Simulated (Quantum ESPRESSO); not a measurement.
# Voltage at the next charge: Sc(0001), 4 layers, one monolayer of S on fcc sites against an electrode

Method. Quantum ESPRESSO 7.5, PBE, GBRV ultrasoft; ESM with bc3, a metal electrode 6.12 Å above the top atoms; cell area 9.488 Å²; ions fixed. V is the potential energy of an electron at the electrode over the slab's Fermi level, divided by e, so that it equals the work function at zero charge; positive charge removes electrons.

```tsv
charge (e a cell)	V (V)
0	5.621
0.0142	7.043
0.0285	8.480
```

To predict: What is V at a charge of 0.0569 e, and what capacitance do the rows imply?

**Fit.** The last two rows give dV/dq = (8.480 − 7.043)/(0.0285 − 0.0142) = 100.5 V/e, so C = 1602/(9.488 × 100.5) = 1.68 µF/cm², an effective gap of 8.854/1.68 = 5.27 Å. At constant C, V = 8.480 + 100.5 × 0.0284 = 11.33 V.

What the calculation gave: V = 11.357 V; the estimate misses by −0.02 V, 0.8 % of the step. Over the three intervals C goes 1.69, 1.68 and 1.67 µF/cm².

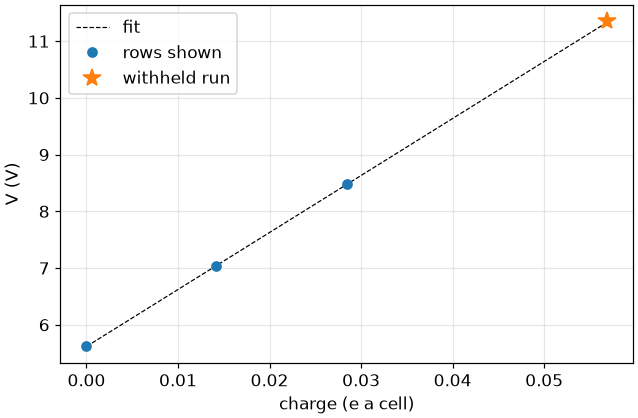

The rows shown, the fit and the withheld run.

Caveats: Vacuum fills the gap; a dielectric or electrolyte would change C. The slab is thin.

Wall times in the study that this comes from, which may hold more runs than are used here (Quantum ESPRESSO's pw.x, SCF, PBE, Sc4S, 5 atoms, k-mesh 12×12×1, cutoff 40 Ry): 4 runs, 94 s to 1.7 min each, on 4 MPI ranks of Arm Neoverse V2, shared host.

[Logs are printed without paths, hosts, clocks, repeated set-up lines and the standing remarks that a program may print on its own settings, such as how far it seeks lower states.]
